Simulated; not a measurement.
Run report: WS$_{2}$, single-point calculation

The run: single-point calculation of WS$_{2}$ (Fd-3m, 6 atoms in the cell). Method and program: DFT r2SCAN, scalar-relativistic, plane waves, PAW, spin-polarised.

The structure was made by swapping elements on the sites of another compound; it need not be a known phase. It belongs to a series of runs on one base structure; here: cubic Laves (C15) type (Fd-3m, No. 227). Figures and captions count atoms from 1; the log counts them from 0 in places.

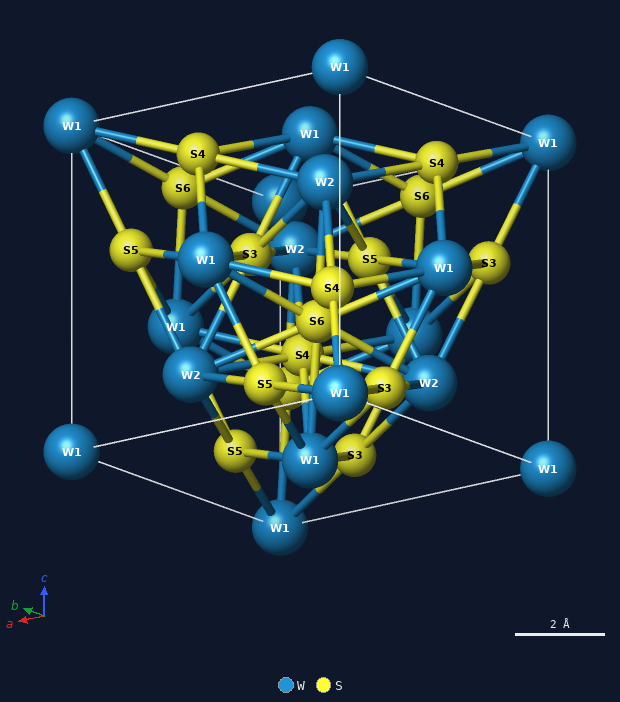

**Figure 1.** The input geometry (ball-and-stick view of the cell 4 times as large as that of the calculation, set on its symmetry axes, seen at an oblique angle; atoms are numbered from 1 in the order of the input).

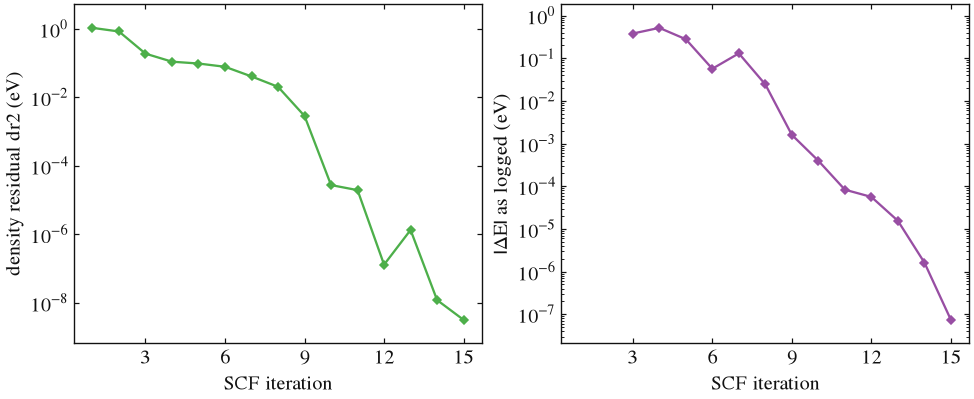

**Figure 2.** Convergence of the self-consistent field: density residual dr2 and size of the energy change against the SCF iteration. The residual comes down, with one marked jump up, by a factor of about 10, at step 13.

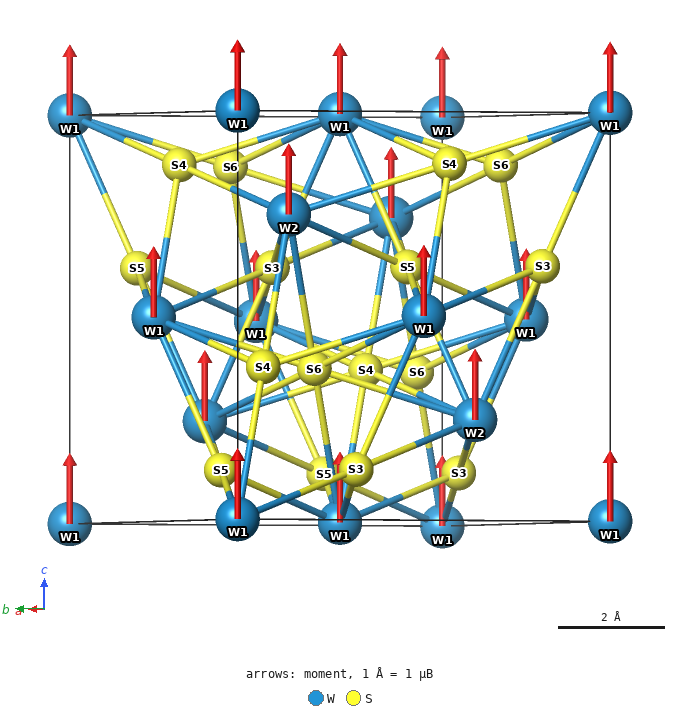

**Figure 3.** Magnetic moments of the sites as red arrows (ball-and-stick view of the cell 4 times as large as that of the calculation, set on its symmetry axes, seen at an oblique angle; atoms are numbered from 1 in the order of the input); small moments hardly show. The run is collinear, so the axis drawn is arbitrary. Site moments: W1, W2 (1.34 μB). They are counted near the atoms and needn't add up to the moment of the cell.

The input that produced these results follows, with the program's output.

### Input file
```yaml
crystal:
  lattice:
    - [0.0, 3.8549301499, 3.8549301499]
    - [3.8549301499, 0.0, 3.8549301499]
    - [3.8549301499, 3.8549301499, 0.0]
  atoms:
    - { symbol: W, position: [0.0, 0.0, 0.0] }
    - { symbol: W, position: [0.25, 0.25, 0.25] }
    - { symbol: S, position: [0.625, 0.625, 0.625] }
    - { symbol: S, position: [0.125, 0.625, 0.625] }
    - { symbol: S, position: [0.625, 0.625, 0.125] }
    - { symbol: S, position: [0.625, 0.125, 0.625] }
basis:
  ecutwfc: 500
kpoints:
  mp_grid: { grid: [4, 4, 4] }
hamiltonian:
  xc: r2scan
scf:
  occupations: { method: gaussian, width: 0.1 }
  lower_state_search: "off"
output:
  forces: true
  stress: true
  eigenvalues: true
  populations: true
magnetization:
  spin_polarized: true
```

Launched with:
```bash
dft run input.yaml --threads 1 --pin off --max-ram 2560MiB --backend cpu --events-out ev --progress --plain --runs-dir out
```

### Log
```
band count auto-derived: 36 (N_el = 52.0; filled up to band 26; 32 by the electrons, moments and atoms)
Engine: dft, x86_64-unknown-linux-gnu
Pseudopotentials: kind: paw
Pseudopotential: W, paw, valence charge 14, recommended cutoff 500 eV (meta_gga), W.paw
Pseudopotential: S, paw, valence charge 6, recommended cutoff 500 eV (meta_gga), S.paw
Functional definition: r2SCAN
  parameter k0 = 0.174
  parameter k1 = 0.065
  parameter a1 = 4.9479
  exchange = r2scan_x(k0 = k0, k1 = k1, a1 = a1)
  correlation = r2scan_c
Crystal: 6 atoms, lattice volume = 114.572 Å³
Basis set: ecut = 500 eV, 2891 PW (Γ), exchange–correlation on 160×160×160 points (64 copies of the dense FFT grid, shifted against one another)
Bands: 36, of which v1, the nominal top of the filled ones, is band 26 counted from 1 (25 counted from 0)
Symmetry: 48 space group operations
Space group: Fd-3m (ITA 227), of the structure as read, at distance tolerance 4.9e-5 Å
k-points: 8 of 64
Non-local potential: W, projectors of the file, l = 0: 3, l = 1: 2, l = 2: 2, l = 3: 1
Non-local potential: S, projectors of the file, l = 0: 2, l = 1: 2, l = 2: 2
PAW form: soft (Blöchl's): semilocal exchange-correlation on the pseudo side does not see the compensation charge
PAW frozen core: W, regenerated for the run's functional (the file was generated under x = pbe(κ = 0.804, μ = 0.2195149727645171), c = pbe(β = 0.06672455060314922))
PAW frozen core: S, regenerated for the run's functional (the file was generated under x = pbe(κ = 0.804, μ = 0.2195149727645171), c = pbe(β = 0.06672455060314922))
PAW one-centre angular grid: W, 590 points (default); XC on 160 Gauss nodes
PAW one-centre angular grid: S, 302 points (default); XC on 160 Gauss nodes
Initial density: superposition of atomic densities (chi_scale 0.1, normalization cell, long waves kept (reshape's long-wave potential 0.00 eV rms))
Initial wavefunctions: pseudopotential atomic-orbital guess
Functional: x = r2scan, c = r2scan; τ floored in thin density (d = 2e-4 eV/Å³)
iter 1 solved again at ethr=1.66e-3 eV; its pass at ethr=3.10e-3 eV (dr2=8.64e-1 eV) is discarded
SCF iter   1: F=-24401.506660 eV  HF=-24396.168047 eV  |F-HF|=5.34e0  |Δ(HF+E_count)|=         —  Δρ=7.77e-2 (↑7.77e-2 ↓7.07e-2)  dr2=1.07e0  dr2_τ=8.06e-1  dr2_m=5.66e0  M=11.074 μB ∫|m|=11.076 μB  ethr=1.66e-3  ⟨swp⟩=1.0  Hψ=1626  notcnv=0
Mixer restart at iter 1: flushing history
SCF iter   2: F=-24403.724425 eV  HF=-24403.496759 eV  |F-HF|=2.28e-1  |Δ(HF+E_count)|=         —  Δρ=2.51e-2 (↑2.51e-2 ↓2.20e-2)  dr2=8.38e-1  dr2_τ=7.71e-2  dr2_m=4.53e-1  M=7.448 μB ∫|m|=7.449 μB  β_m=0.30  ethr=1.66e-3  ⟨swp⟩=4.4  Hψ=1580  notcnv=0  defer=19
preconditioner: auto → Kerker (q_TF=auto, 2.392 Å⁻¹)  [metal: Δε(μ)=0.068 eV  Ē_g=7.280 eV  σ=0.100 eV  W_gap=0.36  n_scr=26 (ndim 8)  ℏωp=20.8 eV  f_vac=0.000  D(μ)=6.69/eV (n_scr^D=58)]
spin=Collinear: Kerker preconditioning applied to the charge; magnetization (m = ρ↑ − ρ↓) channel mixes plain (no charge-response kernel on spin).
SCF iter   3: F=-24404.364670 eV  HF=-24403.875971 eV  |F-HF|=4.89e-1  |Δ(HF+E_count)|=   3.79e-1  Δρ=1.94e-2 (↑1.94e-2 ↓1.78e-2)  dr2=1.89e-1  dr2_τ=5.21e-3  dr2_m=3.06e-1  M=7.123 μB ∫|m|=7.124 μB  β_m=0.60  ethr=1.61e-3  ⟨swp⟩=2.4  Hψ=954  notcnv=0  defer=57
SCF iter   4: F=-24404.477502 eV  HF=-24404.390659 eV  |F-HF|=8.68e-2  |Δ(HF+E_count)|=   5.15e-1  Δρ=1.03e-2 (↑1.03e-2 ↓9.29e-3)  dr2=1.10e-1  dr2_τ=4.71e-3  dr2_m=8.23e-2  M=6.474 μB ∫|m|=6.475 μB  β_m=0.80  ethr=3.64e-4  ⟨swp⟩=2.8  Hψ=1031  notcnv=0  defer=57
SCF iter   5: F=-24404.674888 eV  HF=-24404.669722 eV  |F-HF|=5.17e-3  |Δ(HF+E_count)|=   2.79e-1  Δρ=7.80e-3 (↑6.59e-3 ↓7.80e-3)  dr2=9.72e-2  dr2_τ=5.83e-3  dr2_m=4.09e-2  M=4.966 μB ∫|m|=5.249 μB  β_m=0.90  ethr=2.12e-4  ⟨swp⟩=2.0  Hψ=1014  notcnv=0  defer=58
SCF iter   6: F=-24404.746924 eV  HF=-24404.726451 eV  |F-HF|=2.05e-2  |Δ(HF+E_count)|=   5.67e-2  Δρ=7.87e-3 (↑6.68e-3 ↓7.87e-3)  dr2=7.81e-2  dr2_τ=5.87e-3  dr2_m=4.31e-2  M=4.582 μB ∫|m|=4.965 μB  β_m=0.73  ethr=1.87e-4  ⟨swp⟩=1.3  Hψ=620  notcnv=0  defer=58
SCF iter   7: F=-24404.835729 eV  HF=-24404.856708 eV  |F-HF|=2.10e-2  |Δ(HF+E_count)|=   1.30e-1  Δρ=3.59e-3 (↑2.34e-3 ↓3.59e-3)  dr2=4.08e-2  dr2_τ=9.77e-4  dr2_m=5.49e-3  M=4.074 μB ∫|m|=4.406 μB  β_m=0.96  ethr=1.50e-4  ⟨swp⟩=2.1  Hψ=999  notcnv=0  defer=59
SCF iter   8: F=-24404.866470 eV  HF=-24404.880987 eV  |F-HF|=1.45e-2  |Δ(HF+E_count)|=   2.43e-2  Δρ=1.79e-3 (↑1.60e-3 ↓1.79e-3)  dr2=2.03e-2  dr2_τ=2.69e-4  dr2_m=6.03e-4  M=3.211 μB ∫|m|=3.577 μB  β_m=0.98  ethr=7.85e-5  ⟨swp⟩=2.3  Hψ=1241  notcnv=0  defer=36
SCF iter   9: F=-24404.880676 eV  HF=-24404.882588 eV  |F-HF|=1.91e-3  |Δ(HF+E_count)|=   1.60e-3  Δρ=7.22e-4 (↑7.22e-4 ↓6.16e-4)  dr2=2.86e-3  dr2_τ=7.48e-6  dr2_m=1.27e-4  M=3.345 μB ∫|m|=3.683 μB  β_m=0.99  ethr=3.91e-5  ⟨swp⟩=1.4  Hψ=672  notcnv=0  defer=40
SCF iter  10: F=-24404.883018 eV  HF=-24404.882983 eV  |F-HF|=3.42e-5  |Δ(HF+E_count)|=   3.96e-4  Δρ=1.91e-4 (↑1.91e-4 ↓1.49e-4)  dr2=2.74e-5  dr2_τ=1.97e-6  dr2_m=2.55e-5  M=3.409 μB ∫|m|=3.727 μB  β_m=1.00  ethr=5.50e-6  ⟨swp⟩=2.1  Hψ=822  notcnv=0  defer=40
SCF iter  11: F=-24404.883072 eV  HF=-24404.883067 eV  |F-HF|=5.43e-6  |Δ(HF+E_count)|=   8.32e-5  Δρ=1.45e-4 (↑1.20e-4 ↓1.45e-4)  dr2=1.95e-5  dr2_τ=1.96e-6  dr2_m=1.48e-5  M=3.402 μB ∫|m|=3.714 μB  β_m=1.00  ethr=5.26e-8  ⟨swp⟩=2.4  Hψ=1004  notcnv=0  defer=40
SCF iter  12: F=-24404.883127 eV  HF=-24404.883123 eV  |F-HF|=4.03e-6  |Δ(HF+E_count)|=   5.62e-5  Δρ=5.73e-5 (↑5.73e-5 ↓5.17e-5)  dr2=1.30e-7  dr2_τ=1.30e-7  dr2_m=3.08e-6  M=3.375 μB ∫|m|=3.689 μB  β_m=1.00  ethr=3.74e-8  ⟨swp⟩=2.0  Hψ=938  notcnv=0  defer=40
SCF iter  13: F=-24404.883138 eV  HF=-24404.883138 eV  |F-HF|=2.89e-7  |Δ(HF+E_count)|=   1.55e-5  Δρ=2.43e-5 (↑2.43e-5 ↓2.05e-5)  dr2=1.34e-6  dr2_τ=2.37e-8  dr2_m=2.59e-7  M=3.357 μB ∫|m|=3.672 μB  β_m=1.00  ethr=1.92e-10  ⟨swp⟩=10.6  Hψ=3128  notcnv=0
iter 14 did not close the SCF: its close was put off for a magnetic moment that had not settled (scf_convergence_deferred on its scf_iter line)
SCF iter  14: F=-24404.883140 eV  HF=-24404.883140 eV  |F-HF|=3.72e-8  |Δ(HF+E_count)|=   1.63e-6  Δρ=5.49e-6 (↑5.49e-6 ↓1.89e-6)  dr2=1.20e-8  dr2_τ=7.62e-10  dr2_m=1.20e-8  M=3.350 μB ∫|m|=3.666 μB  β_m=1.00  ethr=1.92e-10  ⟨swp⟩=3.6  Hψ=2501  notcnv=0
SCF iter  15: F=-24404.883140 eV  HF=-24404.883140 eV  |F-HF|=4.89e-9  |Δ(HF+E_count)|=   7.40e-8  Δρ=2.43e-6 (↑2.43e-6 ↓5.93e-7)  dr2=3.17e-9  dr2_τ=1.22e-10  dr2_m=2.19e-9  M=3.350 μB ∫|m|=3.666 μB  ethr=2.32e-11  ⟨swp⟩=2.0  Hψ=1749  notcnv=0
SCF 1 converged in 15 iterations: F = -24404.883140 eV  dr2 = 3.17e-9
  greatest PAW one-centre occupation: 0.999 electrons in one spin orbital (limit 2), on the W atom at site 1 (counted from 0), in its partial waves of l = 0
SCF converged after 15 iterations
Magnetization: 3.3502 μB (27.6751 up, 24.3249 down)
Absolute magnetization: 3.6638 μB (∫|ρ↑−ρ↓|, with the PAW one-centre terms)
Spin contamination: 0.1963 ħ² per cell (⟨S²⟩ above its minimum at these occupations)
Per-site moments (μB) at R_I (Å): [(1.3447190782883316, 1.318489930337951), (1.3447190782883314, 1.318489930337951), (0.03747682772452069, 1.12441199062284), (0.03747682772452067, 1.12441199062284), (0.037476827724521045, 1.12441199062284), (0.03747682772452076, 1.12441199062284)]
Free energy (F): -24404.883140 eV
Harris-Foulkes:  -24404.883140 eV  (|F-HF|=4.89e-9)
Internal energy: -24404.844641 eV  (E = F + TS)
E sigma→0 (E₀):  -24404.863890 eV
Entropy (-TS):   -0.038499 eV (-6.417 meV/atom)
Fermi energy:    11.067952 eV
--- Per-component energies (eV) ---
  E_band       = -411.779540
  E_kinetic    = 1295.907339
  E_local      = -2251.454421  (includes V_loc(G=0)·N_el)
  E_nonlocal   = 126.002501
  E_hartree    = 767.204547
  E_xc         = -846.633829
  E_vxc        = -873.759228  (∫ρ·V_xc dr)
  E_paw        = -19624.192114  (= ΣΔE_a)
  E_vpaw       = -287.406243  (= ΣTr[D̂ρ^β])
  E_aug_tail   = -0.000096  (compensation charges beyond the density's cutoff)
  E_vtau       = 44.523157  (kinetic-family band-sum trace: ∫τ·v_τ [+ j·A + Jᵃ·Aᵃ] dr)
  E_ewald      = -3870.063603
  E_core_change = -1.614965  (= ΣΔE_core)
  E_smearing   = -0.038499  (= −TS)
  E_closure    = 0.000000  (closes the sum)
  Σ components = -24404.883140   (vs F -24404.883140, Δ=0.00e0)
--- Forces (eV/Å), atoms counted from 1 ---
  atom   1  W      0.00000000     0.00000000     0.00000000
  atom   2  W     -0.00000000     0.00000000     0.00000000
  atom   3  S      0.00000000    -0.00000000     0.00000000
  atom   4  S      0.00000000    -0.00000000    -0.00000000
  atom   5  S      0.00000000    -0.00000000     0.00000000
  atom   6  S      0.00000000    -0.00000000     0.00000000
  max |Σ_I F_I| component: 1.85e-17 eV/Å
--- Stress (GPa, compression-positive) ---
      -16.477034       0.000000       0.000000
       -0.000000     -16.477034       0.000000
       -0.000000       0.000000     -16.477034
  P = ⅓ Tr σ = -16.4770 GPa (-164.770 kbar)
--- Band table (eV; the first three rows and the last of 16) ---
  k-point 0 ↑: bands = ["-65.8991", "-65.8907", "-29.5841", "-29.5841", "-29.5841", "-29.5193", "-29.5193", "-29.5193", "-5.7719", "-1.5697", "-1.5697", "-1.5697", "2.5570", "4.6807", "4.6807", "4.6807", "5.4320", "5.4320", "7.9182", "9.6484", "9.6484", "9.6484", "10.9021", "10.9021", "11.6969", "11.6969", "11.6969", "11.7626", "11.7626", "11.9692", "11.9692", "11.9692", "13.2725", "13.2725", "13.2725", "13.8660"]
  k-point 1 ↑: bands = ["-65.8982", "-65.8916", "-29.5870", "-29.5870", "-29.5819", "-29.5220", "-29.5165", "-29.5165", "-5.4647", "-2.4678", "-1.6422", "-1.6422", "3.3292", "4.8498", "5.0020", "5.0020", "5.8930", "5.8930", "9.0341", "9.0341", "9.0924", "9.3155", "10.4845", "10.4845", "10.7834", "11.0075", "11.0075", "11.3151", "11.3151", "11.6878", "11.7318", "12.1320", "12.1320", "13.0708", "13.0708", "13.4397"]
  k-point 2 ↑: bands = ["-65.8970", "-65.8928", "-29.5897", "-29.5897", "-29.5795", "-29.5248", "-29.5138", "-29.5138", "-4.9742", "-3.3837", "-1.7107", "-1.7107", "3.4385", "5.2701", "5.2701", "6.6289", "7.2476", "7.2476", "7.4653", "7.4653", "8.1373", "8.5200", "10.1811", "10.1811", "10.5066", "10.6678", "10.6678", "10.8677", "10.8677", "11.7674", "12.0934", "12.1793", "12.1793", "13.1179", "13.1179", "13.8362"]
  k-point 7 ↓: bands = ["-65.1897", "-65.1897", "-28.5870", "-28.5870", "-28.5421", "-28.5421", "-28.4971", "-28.4971", "-4.1207", "-4.1207", "-1.7985", "-1.7985", "5.2698", "5.2698", "5.4455", "5.4455", "7.4911", "7.4911", "7.9324", "7.9324", "9.7303", "9.7303", "10.5903", "10.5903", "10.7209", "10.7209", "11.3801", "11.3801", "12.1795", "12.1795", "13.2473", "13.2473", "13.3716", "13.3716", "14.7881", "14.7881"]
--- Löwdin populations: 6 sites ---
  site symbol       q [e]    m [muB]
     0      W     13.5232     1.5867
     1      W     13.5232     1.5867
     2      S      6.1013     0.0311
     3      S      6.1013     0.0311
     4      S      6.1013     0.0311
     5      S      6.1013     0.0311
  spilling = 0.010547 (of n_electrons = 52.000000)
```

### Summary

```csv
quantity,value
outcome,converged
space group (tolerance 0.01 Å),Fd-3m (227)
electrons treated,52
free energy,−24404.8831 eV
Fermi energy,11.068 eV
gap on the k-point mesh,none (metallic)
net moment of the cell,3.35 μB
integrated absolute moment,3.66 μB
pressure,−16.48 GPa
largest force (length of the vector),under 0.001 eV/Å
hardware,"1 thread of Intel Xeon (Granite Rapids), 192 GiB of memory available, shared host"
wall time,11 s
peak memory,0.71 GiB
```

### Notes

The electronic state found may not be the lowest one. The program warns: spin is on but no starting moments are given. Spin–orbit coupling is left out, which matters for W. The cell is under a tension of 16.5 GPa at this level, so it is not at its equilibrium volume.
